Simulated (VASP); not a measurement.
# CuAu: convergence with the k-mesh and precision settings, part 2 of 3

How sensitive are energy and pressure of CuAu to the k-mesh and precision settings? The series runs use PBEsol. The start is a cell from a database of measured crystal structures.

VASP 6.6.1; PBEsol; plane waves and PAW (Cu, Au).

So far. Step 8 (K-mesh: 12 12 9): Against the run before the energy moves by +9.68 meV an atom and the pressure by +0.26 GPa, after 13 cycles in 16 s.

The database entry behind the starting cell is an old determination (1936), so it need not match the best structure at ambient conditions.

## 9. K-mesh: 14 14 11

INCAR reads:

```
SYSTEM = CuAu
PREC = Accurate
ENCUT = 400
EDIFF = 1E-06
NELM = 100
ISMEAR = -1
SIGMA = 0.05
LREAL = .FALSE.
ALGO = Normal
GGA = PS
NBANDS = 17
LASPH = .TRUE.
LORBIT = 11
LWAVE = .FALSE.
LCHARG = .FALSE.
KPAR = 2
ISIF = 2
```

POSCAR reads:

```
CuAu
1.0
    2.8107494552      0.0000000000      0.0000000000
    0.0000000000      2.8107494552      0.0000000000
    0.0000000000      0.0000000000      3.6850000000
Cu Au
1 1
Direct
    0.5000000000      0.5000000000      0.5000000000
    0.0000000000      0.0000000000      0.0000000000
```

KPOINTS reads:

```
Automatic mesh
0
Gamma
14 14 11
0 0 0
```

The projector-augmented-wave data sets are Cu and Au (PBE family, release 64).

Command:

```sh
mpirun -np 2 vasp_std
```

Output:

```text
[... set-up lines as in an earlier step ...]
 entering main loop
       N       E                     dE             d eps       ncg     rms          rms(c)
DAV:   1     0.105153635835E+03    0.10515E+03   -0.94393E+03  8025   0.149E+03
DAV:   2    -0.610967157052E+01   -0.11126E+03   -0.10474E+03  7456   0.265E+02
DAV:   3    -0.952202989979E+01   -0.34124E+01   -0.33486E+01  9214   0.572E+01
DAV:   4    -0.956316193592E+01   -0.41132E-01   -0.41111E-01  9205   0.515E+00
[...]
DAV:  11    -0.835107906913E+01    0.57937E-05   -0.98660E-05 10729   0.153E-01    0.462E-02
DAV:  12    -0.835107189851E+01    0.71706E-05   -0.20345E-05  9673   0.158E-01    0.419E-03
DAV:  13    -0.835107172394E+01    0.17456E-06   -0.56778E-07  4563   0.175E-02
   1 F= -.83510717E+01 E0= -.83484537E+01  d E =-.523606E-02
```

It took 23 s on 2 MPI ranks of AMD EPYC 7R43, shared host; peak memory 0.31 GiB; 44 s of CPU time.

OUTCAR, selected parts (step 9):

```text
  Total       -0.6559819     -0.6559819     -0.8584376      0.0000000      0.0000000     -0.0000000
  in kB      -36.1011199    -36.1011199    -47.2430065      0.0000000      0.0000000     -0.0000000
  external PRESSURE =     -39.8150821 kB  Pullay stress =       0.0000000 kB

  FREE ENERGIE OF THE ION-ELECTRON SYSTEM (eV)
  ---------------------------------------------------
  free  energy   TOTEN  =        -8.3510717239 eV

  energy  without entropy=       -8.3458356666  energy(sigma->0) =       -8.34845370

[... 2 parts as in an earlier step ...]

[... 2 further parts left out ...]
[key lines of the parts left out:]
E-fermi :   8.5212
```

Against the run before the energy moves by -2.27 meV an atom and the pressure by +0.05 GPa, after 13 cycles in 23 s.

## 10. The k-mesh series as a table

This step: convergence of PBEsol results with the mesh; plane waves and PAW (VASP 6.6.1).

This step runs nothing: it gathers the runs above.

Differences are taken from the run with 14 14 11. Results of the series, by row:

| setting | status | energy less the reference (meV/atom) | pressure (GPa) | SCF cycles | wall time (s) |
| --- | --- | --- | --- | --- | --- |
| 2 2 2 | converged | 1019 | 4.259 | 14 | 2.6 |
| 3 3 3 | converged | -132.7 | -3.925 | 13 | 2.6 |
| 4 4 3 | converged | 101.7 | -3.231 | 13 | 3.2 |
| 5 5 4 | converged | -49.3 | -4.58 | 13 | 3.8 |
| 7 7 5 | converged | -15.87 | -4.298 | 13 | 5 |
| 9 9 7 | converged | -7.419 | -4.288 | 13 | 7.8 |
| 12 12 9 | converged | 2.266 | -4.027 | 13 | 16.4 |
| 14 14 11 | converged | 0 | -3.982 | 13 | 23 |

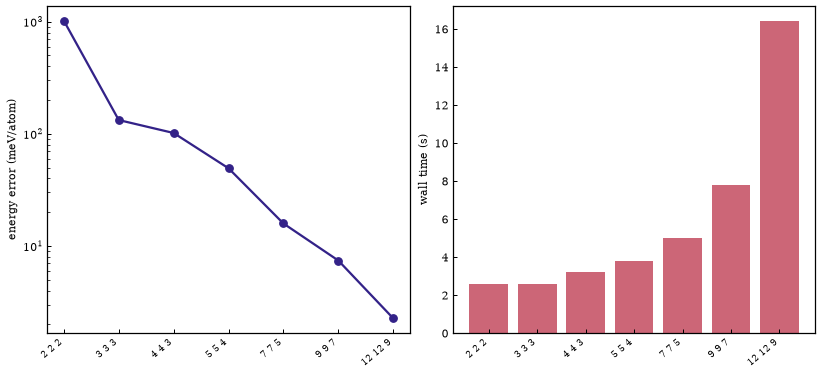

The energy error in size, against the reference run (errors under 0.01 are drawn at 0.01), and the wall time by setting.

## 11. Precision settings: PREC = Low

This step: PBEsol; plane waves and PAW (Cu, Au) (VASP 6.6.1).

PREC sets the FFT grids, and LREAL, ADDGRID and LASPH trade speed for accuracy.

INCAR, as its differences from that of step 9:

```diff
@@ -1,3 +1,3 @@
 SYSTEM = CuAu
-PREC = Accurate
+PREC = Low
 ENCUT = 400
```

POSCAR is that of step 9.

KPOINTS reads:

```
Automatic mesh
0
Gamma
9 9 7
0 0 0
```

Command:

```sh
mpirun -np 2 vasp_std
```

Output:

```text
[... set-up lines as in an earlier step ...]
 entering main loop
       N       E                     dE             d eps       ncg     rms          rms(c)
DAV:   1     0.107054402030E+03    0.10705E+03   -0.94263E+03  2200   0.150E+03
DAV:   2    -0.622401269023E+01   -0.11328E+03   -0.10719E+03  2066   0.266E+02
DAV:   3    -0.953620195268E+01   -0.33122E+01   -0.32807E+01  2592   0.576E+01
DAV:   4    -0.957693051786E+01   -0.40729E-01   -0.40710E-01  2503   0.518E+00
DAV:   5    -0.957816222719E+01   -0.12317E-02   -0.12317E-02  2909   0.953E-01    0.123E+01
DAV:   6    -0.896429702110E+01    0.61387E+00   -0.98583E+00  2139   0.857E+01    0.585E+00
DAV:   7    -0.843223673926E+01    0.53206E+00   -0.34206E+00  2562   0.885E+01    0.568E+00
DAV:   8    -0.837836636515E+01    0.53870E-01   -0.24600E-01  2953   0.113E+01    0.272E+00
DAV:   9    -0.837031397462E+01    0.80524E-02   -0.17427E-02  3085   0.279E+00    0.124E-01
DAV:  10    -0.837002117919E+01    0.29280E-03   -0.22022E-03  2619   0.605E-01    0.664E-02
DAV:  11    -0.837001723279E+01    0.39464E-05   -0.68478E-05  2819   0.100E-01    0.394E-02
DAV:  12    -0.837001240348E+01    0.48293E-05   -0.10479E-05  2633   0.110E-01    0.396E-03
DAV:  13    -0.837001227474E+01    0.12874E-06   -0.37520E-07  1257   0.628E-03
   1 F= -.83700123E+01 E0= -.83681073E+01  d E =-.380990E-02
```

Run time: 5 s. Hardware: 2 MPI ranks; peak memory 0.17 GiB.

OUTCAR, selected parts (step 11):

```text
   NELECT =      22.0000    total number of electrons

 E-fermi :   8.4980

 k-point     1 :       0.0000    0.0000    0.0000
  band No.  band energies     occupation
    ...
      7       5.7214      2.00000
      8       6.4183      2.00000
      9       6.8645      2.00000
     10       7.0854      2.00000
     11       7.0854      2.00000
     12      10.5922      0.00000
     13      16.5424      0.00000
     14      18.5179      0.00000
     15      18.5179      0.00000
     16      25.2439      0.00000
    ...

  Total       -0.7364659     -0.7364659     -0.8464592      0.0000000     -0.0000000     -0.0000000
  in kB      -40.5304535    -40.5304535    -46.5837943      0.0000000     -0.0000000     -0.0000000
  external PRESSURE =     -42.5482338 kB  Pullay stress =       0.0000000 kB

 POSITION                                       TOTAL-FORCE (eV/Angst)
 -----------------------------------------------------------------------------------
      1.40537      1.40537      1.84250         0.000000      0.000000      0.000000
      0.00000      0.00000      0.00000         0.000000      0.000000      0.000000
 -----------------------------------------------------------------------------------
    total drift:                                0.000000      0.000000      0.000000

  FREE ENERGIE OF THE ION-ELECTRON SYSTEM (eV)
  ---------------------------------------------------
  free  energy   TOTEN  =        -8.3700122747 eV

  energy  without entropy=       -8.3662023752  energy(sigma->0) =       -8.36810732

[... 6 parts as in an earlier step ...]

[... 11 further parts left out ...]
```

The k-mesh is coarse for a metal.

Numbers from this step:

```
irreducible k-points    : 60
free energy (TOTEN)     : -8.370 eV
energy at zero smearing : -8.368 eV
Fermi energy            : 8.498 eV
pressure                : -4.255 GPa
```

The series starts at -4.1841 eV an atom and -4.25 GPa, after 13 cycles in 5 s.

## 12. Precision settings: PREC = Medium

INCAR, as its differences from that of step 11:

```diff
@@ -1,3 +1,3 @@
 SYSTEM = CuAu
-PREC = Low
+PREC = Medium
 ENCUT = 400
```

POSCAR is that of step 11.

KPOINTS is that of step 11.

Command:

```sh
mpirun -np 2 vasp_std
```

Output:

```text
[... set-up lines as in an earlier step ...]
 entering main loop
       N       E                     dE             d eps       ncg     rms          rms(c)
DAV:   1     0.107057165158E+03    0.10706E+03   -0.94262E+03  2200   0.150E+03
DAV:   2    -0.622017189219E+01   -0.11328E+03   -0.10719E+03  2066   0.266E+02
DAV:   3    -0.953240632913E+01   -0.33122E+01   -0.32807E+01  2592   0.577E+01
DAV:   4    -0.957313514873E+01   -0.40729E-01   -0.40710E-01  2503   0.518E+00
[...]
DAV:  11    -0.836525279468E+01    0.39125E-05   -0.68998E-05  2818   0.101E-01    0.396E-02
DAV:  12    -0.836524794013E+01    0.48545E-05   -0.10541E-05  2641   0.110E-01    0.396E-03
DAV:  13    -0.836524781148E+01    0.12865E-06   -0.37740E-07  1248   0.628E-03
   1 F= -.83652478E+01 E0= -.83633425E+01  d E =-.381069E-02
```

It took 5 s on 2 MPI ranks; peak memory 0.18 GiB.

From OUTCAR (step 12):

```text
  Total       -0.7730435     -0.7730435     -0.7976510      0.0000000     -0.0000000      0.0000000
  in kB      -42.5434549    -42.5434549    -43.8976981      0.0000000     -0.0000000      0.0000000
  external PRESSURE =     -42.9948693 kB  Pullay stress =       0.0000000 kB

 POSITION                                       TOTAL-FORCE (eV/Angst)
 -----------------------------------------------------------------------------------
      1.40537      1.40537      1.84250         0.000000      0.000000      0.000000
      0.00000      0.00000      0.00000         0.000000      0.000000      0.000000
 -----------------------------------------------------------------------------------
    total drift:                                0.000000      0.000000     -0.000000

  FREE ENERGIE OF THE ION-ELECTRON SYSTEM (eV)
  ---------------------------------------------------
  free  energy   TOTEN  =        -8.3652478115 eV

  energy  without entropy=       -8.3614371229  energy(sigma->0) =       -8.36334247

[... 2 parts as in an earlier step ...]

[... 1 further part left out ...]
[key lines of the parts left out:]
E-fermi :   8.4974
```

Against the first of the series the energy moves by +2.38 meV an atom and the pressure by -0.04 GPa, after 13 cycles in 5 s.

## 13. Precision settings: PREC = Normal

INCAR, as its differences from that of step 12:

```diff
@@ -1,3 +1,3 @@
 SYSTEM = CuAu
-PREC = Medium
+PREC = Normal
 ENCUT = 400
```

POSCAR is that of step 12.

KPOINTS is that of step 12.

Command:

```sh
mpirun -np 2 vasp_std
```

Output:

```text
[... set-up lines as in an earlier step ...]
 entering main loop
       N       E                     dE             d eps       ncg     rms          rms(c)
DAV:   1     0.107056746938E+03    0.10706E+03   -0.94262E+03  2200   0.150E+03
DAV:   2    -0.622047967533E+01   -0.11328E+03   -0.10719E+03  2066   0.266E+02
DAV:   3    -0.953269592775E+01   -0.33122E+01   -0.32807E+01  2592   0.576E+01
DAV:   4    -0.957342443508E+01   -0.40729E-01   -0.40710E-01  2503   0.518E+00
[...]
DAV:  11    -0.836552835707E+01    0.39437E-05   -0.68979E-05  2820   0.101E-01    0.395E-02
DAV:  12    -0.836552350828E+01    0.48488E-05   -0.10523E-05  2641   0.110E-01    0.396E-03
DAV:  13    -0.836552337814E+01    0.13014E-06   -0.37716E-07  1250   0.628E-03
   1 F= -.83655234E+01 E0= -.83636180E+01  d E =-.381078E-02
```

Wall time 5.2 s (2 MPI ranks); peak memory 0.19 GiB.

From OUTCAR (step 13):

```text
  Total       -0.7623230     -0.7623230     -0.8125817      0.0000000     -0.0000000      0.0000000
  in kB      -41.9534682    -41.9534682    -44.7193907      0.0000000     -0.0000000      0.0000000
  external PRESSURE =     -42.8754423 kB  Pullay stress =       0.0000000 kB

  FREE ENERGIE OF THE ION-ELECTRON SYSTEM (eV)
  ---------------------------------------------------
  free  energy   TOTEN  =        -8.3655233781 eV

  energy  without entropy=       -8.3617126005  energy(sigma->0) =       -8.36361799

[... 3 parts as in an earlier step ...]

[... 1 further part left out ...]
[key lines of the parts left out:]
E-fermi :   8.4973
```

Against the first of the series the energy moves by +2.24 meV an atom and the pressure by -0.03 GPa, after 13 cycles in 5.2 s.

## 14. Precision settings: PREC = Single

INCAR, as its differences from that of step 13:

```diff
@@ -1,3 +1,3 @@
 SYSTEM = CuAu
-PREC = Normal
+PREC = Single
 ENCUT = 400
```

POSCAR is that of step 13.

KPOINTS is that of step 13.

Command:

```sh
mpirun -np 2 vasp_std
```

Output:

```text
[... set-up lines as in an earlier step ...]
 entering main loop
       N       E                     dE             d eps       ncg     rms          rms(c)
DAV:   1     0.107058437431E+03    0.10706E+03   -0.94264E+03  2200   0.150E+03
DAV:   2    -0.621953549381E+01   -0.11328E+03   -0.10719E+03  2066   0.266E+02
DAV:   3    -0.953150152868E+01   -0.33120E+01   -0.32805E+01  2584   0.576E+01
DAV:   4    -0.957248490604E+01   -0.40983E-01   -0.40965E-01  2511   0.520E+00
[...]
DAV:  11    -0.836499178916E+01    0.39809E-05   -0.68857E-05  2826   0.101E-01    0.395E-02
DAV:  12    -0.836498693306E+01    0.48561E-05   -0.10562E-05  2633   0.110E-01    0.394E-03
DAV:  13    -0.836498680528E+01    0.12778E-06   -0.37676E-07  1256   0.627E-03
   1 F= -.83649868E+01 E0= -.83630813E+01  d E =-.381105E-02
```

Elapsed: 7 s, on 2 MPI ranks; peak memory 0.17 GiB; 13 s of CPU time.

From OUTCAR (step 14):

```text
  Total       -0.7723598     -0.7723598     -0.8173193      0.0000000      0.0000000      0.0000000
  in kB      -42.5058276    -42.5058276    -44.9801171      0.0000000      0.0000000      0.0000000
  external PRESSURE =     -43.3305908 kB  Pullay stress =       0.0000000 kB

  FREE ENERGIE OF THE ION-ELECTRON SYSTEM (eV)
  ---------------------------------------------------
  free  energy   TOTEN  =        -8.3649868053 eV

  energy  without entropy=       -8.3611757518  energy(sigma->0) =       -8.36308128

[... 3 parts as in an earlier step ...]

[... 1 further part left out ...]
[key lines of the parts left out:]
E-fermi :   8.4978
```

Against the first of the series the energy moves by +2.51 meV an atom and the pressure by -0.08 GPa, after 13 cycles in 7 s.

## 15. Precision settings: PREC = Accurate

INCAR, as its differences from that of step 14:

```diff
@@ -1,3 +1,3 @@
 SYSTEM = CuAu
-PREC = Single
+PREC = Accurate
 ENCUT = 400
```

POSCAR is that of step 14.

KPOINTS is that of step 14.

Command:

```sh
mpirun -np 2 vasp_std
```

Output:

```text
[... set-up lines as in an earlier step ...]
 entering main loop
       N       E                     dE             d eps       ncg     rms          rms(c)
[... 13 cycles as in an earlier step ...]
   1 F= -.83651966E+01 E0= -.83632912E+01  d E =-.381076E-02
```

Wall time 7.6 s (2 MPI ranks); peak memory 0.22 GiB.

Parts of OUTCAR (step 15):

```text
[... 6 parts as in an earlier step ...]

[... 1 further part left out ...]
[key lines of the parts left out:]
E-fermi :   8.4973
```

Against the first of the series the energy moves by +2.41 meV an atom and the pressure by -0.03 GPa, after 13 cycles in 7.6 s.

## 16. Precision settings: LREAL = Auto

INCAR, as its differences from that of step 15:

```diff
@@ -7,3 +7,3 @@
 SIGMA = 0.05
-LREAL = .FALSE.
+LREAL = Auto
 ALGO = Normal
```

POSCAR is that of step 15.

KPOINTS is that of step 15.

Command:

```sh
mpirun -np 2 vasp_std
```

Output:

```text
[banner, memory and clock lines left out]
running    2 mpi-ranks, on    1 nodes
[...]
|                                                                             |
|               ----> ADVICE to this user running VASP <----                  |
|                                                                             |
|     You have a (more or less) 'small supercell' and for smaller cells       |
|     it is recommended to use the reciprocal-space projection scheme!        |
|     The real-space optimization is not efficient for small cells and it     |
|     is also less accurate ...                                               |
|     Therefore, set LREAL=.FALSE. in the INCAR file.                         |
|                                                                             |

 [... a notice as in an earlier step ...]

 LDA part: xc-table for (Slater+PW92), standard interpolation
 POSCAR, INCAR and KPOINTS ok, starting setup
[...]
entering main loop
       N       E                     dE             d eps       ncg     rms          rms(c)
DAV:   1     0.107056022617E+03    0.10706E+03   -0.94264E+03  2200   0.150E+03
DAV:   2    -0.622132157201E+01   -0.11328E+03   -0.10719E+03  2066   0.266E+02
DAV:   3    -0.953320384354E+01   -0.33119E+01   -0.32804E+01  2584   0.576E+01
DAV:   4    -0.957418485039E+01   -0.40981E-01   -0.40963E-01  2511   0.520E+00
[...]
DAV:  11    -0.836622711359E+01    0.39623E-05   -0.69003E-05  2820   0.101E-01    0.396E-02
DAV:  12    -0.836622226512E+01    0.48485E-05   -0.10524E-05  2641   0.110E-01    0.395E-03
DAV:  13    -0.836622213531E+01    0.12982E-06   -0.37736E-07  1250   0.628E-03
   1 F= -.83662221E+01 E0= -.83643168E+01  d E =-.381063E-02
```

Wall time 12 s (2 MPI ranks); peak memory 0.2 GiB.

From OUTCAR (step 16):

```text
  Total       -0.7759524     -0.7759524     -0.8192801      0.0000000      0.0000000     -0.0000000
  in kB      -42.7035421    -42.7035421    -45.0880264      0.0000000      0.0000000     -0.0000000
  external PRESSURE =     -43.4983702 kB  Pullay stress =       0.0000000 kB

  FREE ENERGIE OF THE ION-ELECTRON SYSTEM (eV)
  ---------------------------------------------------
  free  energy   TOTEN  =        -8.3662221353 eV

  energy  without entropy=       -8.3624115025  energy(sigma->0) =       -8.36431682

[... 3 parts as in an earlier step ...]

[... 1 further part left out ...]
[key lines of the parts left out:]
E-fermi :   8.4972
```

Against PREC = Accurate, on which this run builds, the energy moves by -0.51 meV an atom and the pressure by -0.06 GPa, after 13 cycles in 12 s.

[end of part 2 of 3]

[Lines on the potential files, build, host, timing and source positions are cut from VASP's logs without a mark.]

[Logs are printed without paths, hosts, clocks, repeated set-up lines and the standing remarks that a program may print on its own settings, such as how far it seeks lower states.]

[Hosts, paths, dates, database ids (printed as entryN), source tags and the programs' standing remarks are cut or masked in the printed files.]

[A measured line is paired with the nearest computed mode of its activity, which favours agreement.]

[In band tables of VASP the shares of atoms and orbitals are scaled to a sum of 1 inside the atoms' spheres.]
